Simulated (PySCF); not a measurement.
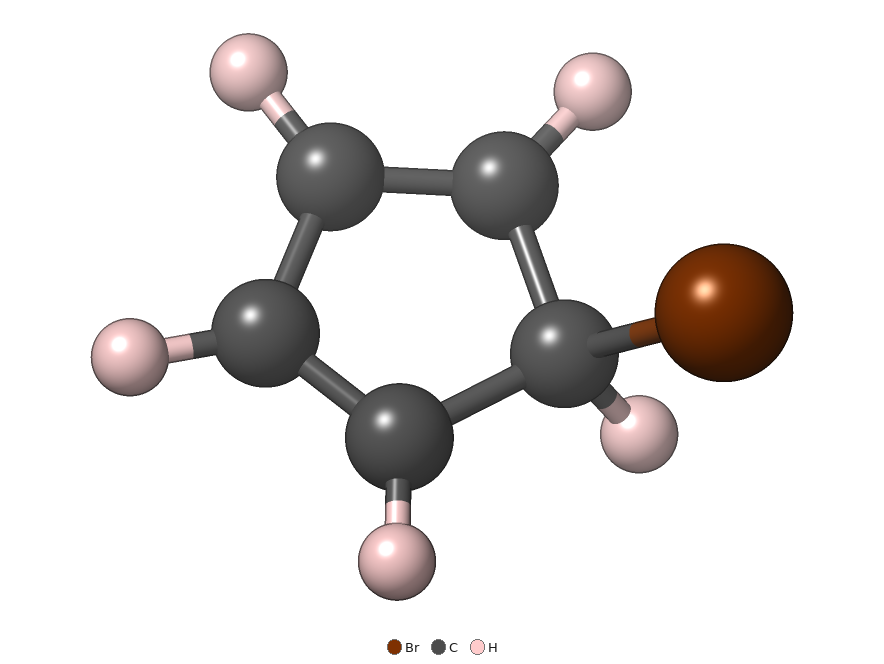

Computed geometry: GFN2-xTB optimisation. No frequency run is at hand to confirm it as a minimum. Method: PBE0/def2-SVPD, gas phase (PySCF 2.14.0). Excitations: vertical, linear response.

Estimate the lowest vertical singlet excitation.

Answer. 3.87 eV.

Estimate the HOMO energy (Kohn–Sham orbital).

Answer. −6.75 eV.

Estimate the dipole moment.

Answer. 1.84 D.

Estimate the mean static polarisability.

Answer. 76.8 bohr³.

The geometry is semi-empirical. Around Br such bond lengths and angles can be off by a tenth of an ångström or more and by several degrees, and values that hang on the shape move with them.

Timing: the TDDFT PBE0/def2-SVPD run behind this (11 atoms in its input) took 21 s on one thread of Arm Neoverse V2, with a peak memory of 0.73 GiB. The host was shared with other jobs.
